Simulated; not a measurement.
```xyz
8
charge 0, multiplicity 1
C     0.3259    0.9589   -0.8017
C    -0.8053    0.3017   -0.5610
O    -2.0199    0.8128   -0.8014
O    -0.9108   -0.9479   -0.0515
H    -0.0302   -1.2962    0.1140
H     0.2919    1.9561   -1.2112
H     1.2841    0.5062   -0.5921
H    -2.6761    0.1552   -0.5479
```

What structure does this define?

The molecule is C2H4O2. This geometry has Cs symmetry. All atoms lie on one plane. Coordination: 2 C trigonal planar; 2 O bent.

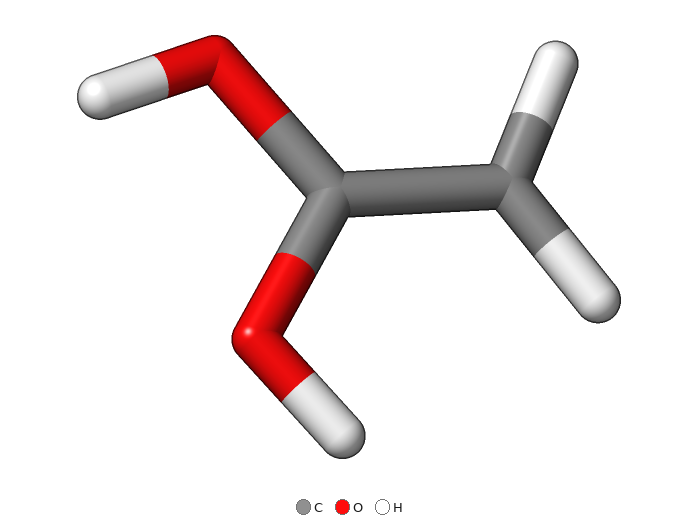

Simulated data, not a measurement (program: the program).

The run behind this (8 atoms in its input) needed 2.3 s (wall time) on 4 threads of Intel Xeon Platinum 8259CL. The host was shared, so the time is rough. The program was a development build.
